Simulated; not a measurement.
**SiO$_{2}$F: a changed input and its effect**

System: SiO$_{2}$F, charge −1, SMILES O=[Si]([O-])F.
Method of run A: RKS PBE-D4/def2-TZVPPD.

The geometry: a frame of the PBE0-D4/def2-SVPD trajectory. Text and figures count atoms from 1; the logs count them from 0 in places.

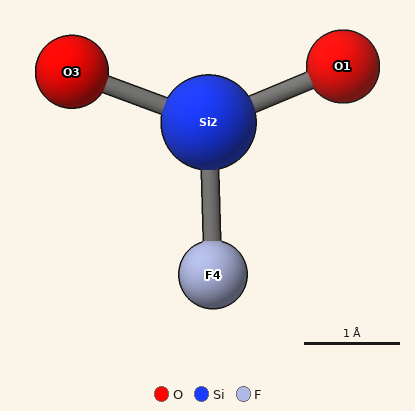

Figure 1. The input geometry (ball-and-stick view, seen on its broad side; atoms are numbered from 1 in the order of the input). Bond lengths as drawn: F–Si 1.60 Å and O–Si 1.53 to 1.54 Å.

### Input, run A
```yaml
crystal:
  periodic: [false, false, false]
  atoms:
    - {symbol: O, position_ang: [0.847014, 0.712957, 1.133321]}
    - {symbol: Si, position_ang: [0.083036, -0.078127, 0.053541]}
    - {symbol: O, position_ang: [-0.200184, -1.552212, -0.266658]}
    - {symbol: F, position_ang: [-0.739547, 0.911900, -0.899312]}
basis:
  gaussian: {orbitals: "def2-TZVPPD.json"}
total_charge: -1
hamiltonian: {xc: pbe, dispersion: d4}
output: {forces: true}
```

Command:
```bash
dft run in.yaml --threads 2 --pin off --events-out ev --progress --plain --max-ram 3481MiB
```

Hardware: 2 threads of Intel Xeon @ 2.50GHz, 180 GiB of memory available, shared host.

### Output (run A)
```
Functional definition: PBE
  parameter kappa = 0.804
  parameter beta = 0.06672455060314922
  exchange = pbe_x(kappa = kappa, mu = beta*pi^2/3)
  correlation = pbe_c(beta = beta)
870 factors; their error is unknown
mean field evaluation 1: about -14678.8875 eV, gradient 6.4e1 eV
mean field evaluation 2: about -14568.8204 eV, gradient 2.1e2 eV
mean field evaluation 4: about -14686.0832 eV, gradient 1.3e1 eV
mean field evaluation 8: about -14686.3368 eV, gradient 8.0e-2 eV
mean field evaluation 16: about -14686.3262 eV, gradient 2.1e-5 eV
mean field -14686.32623100 eV, -539.7125342397 hartree, gradient 2.1e-5 eV, S^2 0.000000; 0 other end points of the search recorded, 0 dependent functions left out
the calculation of the forces begins
reference -14686.32627454 eV, -539.7125358400 hartree; 20, 20 occupied and 148, 148 virtual orbitals, 870 factors
Total energy: -14686.41298711 eV, -539.7157224682 hartree
Atom 0 at     0.847014     0.712957     1.133321 Å, force     0.651211     0.365743     0.596340 eV/Å
Atom 1 at     0.083036    -0.078127     0.053541 Å, force     0.114827    -0.092707     0.766590 eV/Å
Atom 2 at    -0.200184    -1.552212    -0.266658 Å, force    -0.043458    -1.186889    -0.317265 eV/Å
Atom 3 at    -0.739547     0.911900    -0.899312 Å, force    -0.722580     0.913854    -1.045665 eV/Å
Dipole moment:    -0.210568     0.292947    -0.338029 e Å
```

For run B the input was changed thus:
```diff
-hamiltonian: {xc: pbe, dispersion: d4}
+hamiltonian: {xc: r2scan, dispersion: d4}
```

What does this change do to the results?

The total energies belong to different models, so their difference says nothing on which is more stable or more accurate. The largest force goes from 1.565 to 0.944 eV/Å. On the same kind of shared host run B took about 1.6 times as long.

### Output (run B)
```
Functional definition: r2SCAN
  parameter k0 = 0.174
  parameter k1 = 0.065
  parameter a1 = 4.9479
  exchange = r2scan_x(k0 = k0, k1 = k1, a1 = a1)
  correlation = r2scan_c
870 factors; their error is unknown
mean field evaluation 1: about -14686.7541 eV, gradient 6.0e1 eV
mean field evaluation 2: about -14637.7392 eV, gradient 1.6e2 eV
mean field evaluation 4: about -14693.2804 eV, gradient 3.3e0 eV
mean field evaluation 8: about -14693.3001 eV, gradient 1.9e-1 eV
mean field evaluation 16: about -14693.2897 eV, gradient 3.6e-5 eV
mean field -14693.28969221 eV, -539.9684367191 hartree, gradient 3.6e-5 eV, S^2 0.000000; 0 other end points of the search recorded, 0 dependent functions left out
the calculation of the forces begins
reference -14693.28970807 eV, -539.9684373021 hartree; 20, 20 occupied and 148, 148 virtual orbitals, 870 factors
Total energy: -14693.30886637 eV, -539.9691413568 hartree
Atom 0 at     0.847014     0.712957     1.133321 Å, force     0.282996    -0.013239     0.063182 eV/Å
Atom 1 at     0.083036    -0.078127     0.053541 Å, force     0.019281    -0.049616     0.786270 eV/Å
Atom 2 at    -0.200184    -1.552212    -0.266658 Å, force     0.095405    -0.461025    -0.172533 eV/Å
Atom 3 at    -0.739547     0.911900    -0.899312 Å, force    -0.397682     0.523880    -0.676919 eV/Å
Dipole moment:    -0.215251     0.301246    -0.348861 e Å
```

### The two runs side by side

```tsv
quantity	run A	run B
outcome	converged	converged
total energy (hartree)	−539.715722	−539.969141
largest force (eV/Å)	1.565	0.944
basis functions	168	168
wall time (shared host)	3.7 s	6 s
```
